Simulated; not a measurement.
# BClFGaH₂: what the fields show

Input file:

```
crystal:
  periodic: [false, false, false]
  atoms:
    - {symbol: B, position_ang: [0.989640, -0.555593, 0.362127]}
    - {symbol: Cl, position_ang: [-0.868357, -1.298426, 0.602151]}
    - {symbol: F, position_ang: [0.648990, 0.798566, -0.081259]}
    - {symbol: Ga, position_ang: [-1.474043, 0.987790, -0.147303]}
    - {symbol: H, position_ang: [1.487343, -1.203135, -0.527948]}
    - {symbol: H, position_ang: [1.484287, -0.551661, 1.464200]}
basis:
  gaussian: {orbitals: def2-TZVPD}
hamiltonian: {xc: {name: PBE0}}
output: {forces: true, orbitals: {seedname: orbitals}}
```

Launched as:

```sh
dft run input.yaml --threads 2 --pin off --max-ram 4350MiB --events-out events.jsonl --progress --plain --runs-dir runs
```

Geometry: PBE0-D3(BJ)/def2-SVP.

These are results of isolated molecule in a Gaussian basis; Kohn-Sham density functional theory, functional PBE0, not measurements.

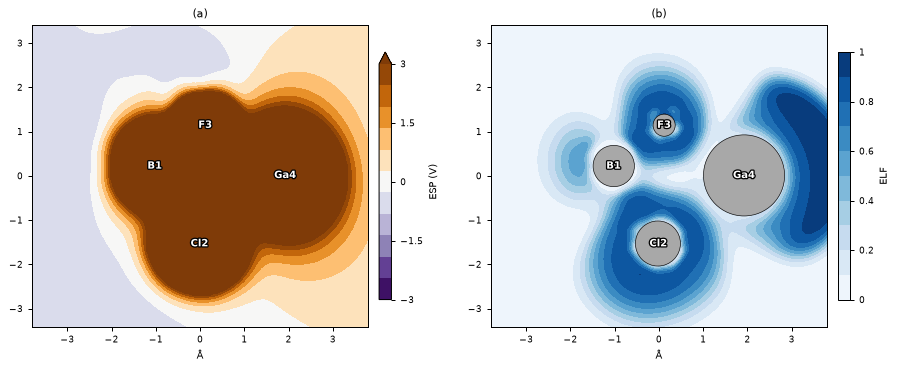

Figure 1. (a) electrostatic potential; (b) ELF on the plane of atoms B1, F3 and Ga4. Grey discs cover the atomic cores in the ELF map.

Q: Interpret the plot.

A: Atoms in the plane: B, Cl, F and Ga. B–F (1.47 Å): the ELF peaks at about 0.85 between the atoms (a polar covalent bond). B–Cl (2.02 Å): the ELF peaks at about 0.90 between the atoms; a polar covalent bond. Ga–F (2.13 Å): the ELF peaks at about 0.85 in the valence shell of F, 0.6 Å from its nucleus, and is about 0.15 at the midpoint. Ga–Cl (2.48 Å): the ELF peaks at about 0.85 in the valence shell of Cl, 0.8 Å from its nucleus, and is about 0.50 at the midpoint. The ELF also peaks beside Cl2 and F3, away from the bonds: lone-pair regions. In this plane, outside the dense part of the molecule, the potential is most negative (−0.7 V) near H6, which lies off the plane.

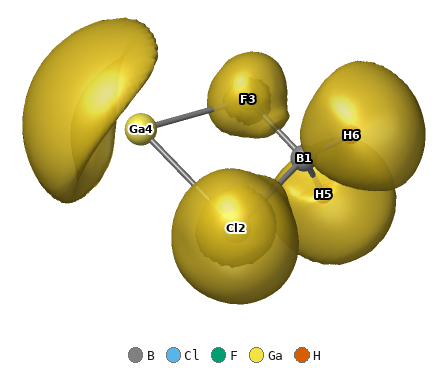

Figure 2. Isosurface of the electron localisation function at 0.75 (yellow), seen at a tilt. Core shells and regions of very low density are left out.

Q: What do the ELF domains correspond to?

A: The ELF exceeds this value in two regions around hydrogen nuclei, one region on Cl in which the atom's valence shell and bonds are merged, one region on F in which the atom's valence shell and bonds are merged and one lobe on Ga, pointing away from the bonds (lone pairs).

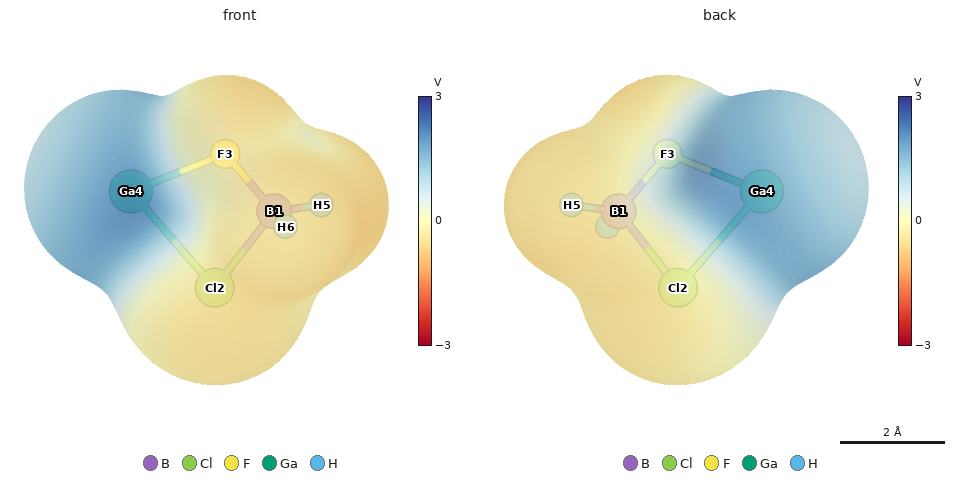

Figure 3. The molecular electrostatic potential painted on the density surface at 0.002 e/bohr³, seen from the front and from behind; the colour scale runs from red (negative) to blue (positive).

Q: Where is the surface potential most negative and most positive?

A: The most negative region (about −0.7 V, or −16 kcal/mol for a unit charge) lies over H5 and H6, the most positive (about +2.1 V, or +48 kcal/mol for a unit charge) over Ga4.

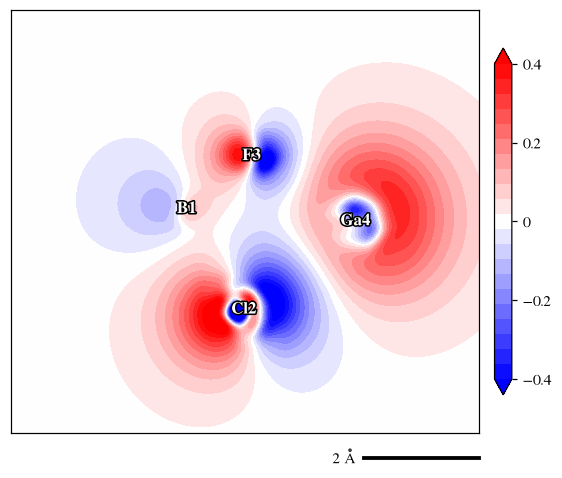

Figure 4. The HOMO on the plane of atoms B1, F3 and Ga4 (values in Å⁻³ᐟ²; the overall sign is arbitrary).

Q: Describe this orbital and give its energy.

A: By Hirshfeld shares it lies mainly on Ga4 (about 60 %) and Cl2 (about 30 %). Its energy is −7.97 eV.

Time and hardware: the run behind this (6 atoms in its input) took 5.1 s of wall time on 2 threads of Intel Xeon 6975P-C (Granite Rapids). The host was shared, so the time is rough. The program was a development build.
